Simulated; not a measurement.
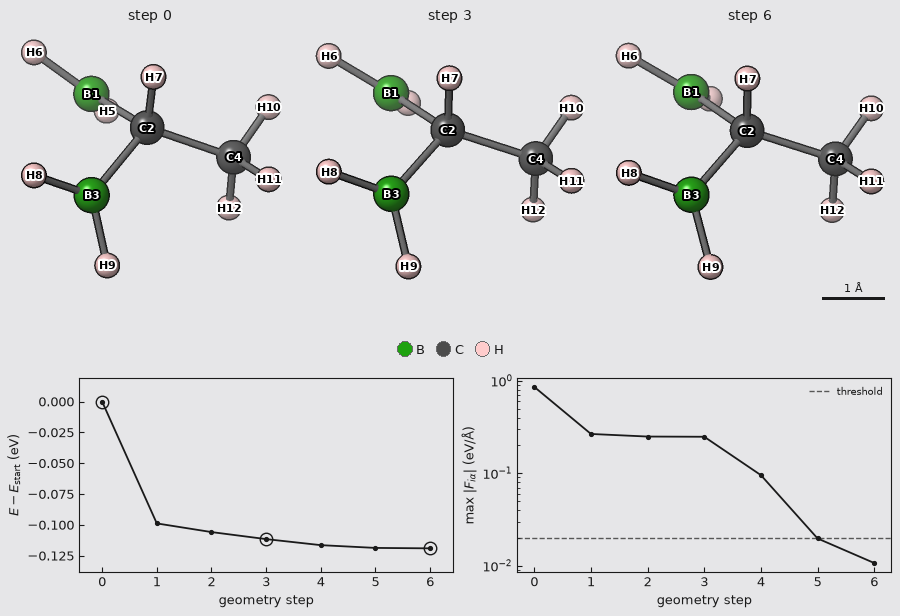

Frames of a relaxation of C2H8B2, marked on the history of the run. The picture is a ball-and-stick view, seen from a free direction.

The run was meant to prepare an end point of a later path (hydrogen shift) calculation, from a guessed geometry; whether the relaxed structure still is that end point isn't judged here.

Theory: RKS BLYP/6-31G*. (no spin polarisation; force threshold 0.02 eV/Å; at most 50 steps)

**Describe the path.**

The energy falls by 0.119 eV in 6 geometry steps. The largest force component goes from 0.86 to 0.011 eV/Å. The atom that moves furthest after the best rigid fit is H5 (0.21 Å). By element the largest moves are H 0.21 Å, C 0.07 Å, B 0.03 Å. Some distances before and after: B1–H5 1.169 → 1.205 Å, B1–H6 1.169 → 1.202 Å, C2–H7 1.096 → 1.121 Å, C2–C4 1.534 → 1.550 Å. Among the angles between lasting bonds that change: B1–C2–H7 106.5° → 100.2°, C4–C2–H7 109.4° → 113.0°, B1–C2–B3 103.8° → 106.2°. Cost: 37 s on 1 thread of Intel(R) Xeon(R) Processor @ 2.50GHz (Skylake/Cascade Lake), on a shared host, peak memory 0.12 GiB. From step 0 to 3: H atoms move most (0.13 Å), energy −0.112 eV. From step 3 to 6: H atoms move most (0.08 Å), energy −0.007 eV.

```json
{"step": "0", "E − E(0), eV": "0.0000", "largest force component, eV/Å": "0.8572"}
{"step": "1", "E − E(0), eV": "-0.0988", "largest force component, eV/Å": "0.2657"}
{"step": "2", "E − E(0), eV": "-0.1058", "largest force component, eV/Å": "0.2490"}
{"step": "3", "E − E(0), eV": "-0.1115", "largest force component, eV/Å": "0.2477"}
{"step": "4", "E − E(0), eV": "-0.1164", "largest force component, eV/Å": "0.0952"}
{"step": "5", "E − E(0), eV": "-0.1186", "largest force component, eV/Å": "0.0197"}
{"step": "6", "E − E(0), eV": "-0.1190", "largest force component, eV/Å": "0.0107"}
```
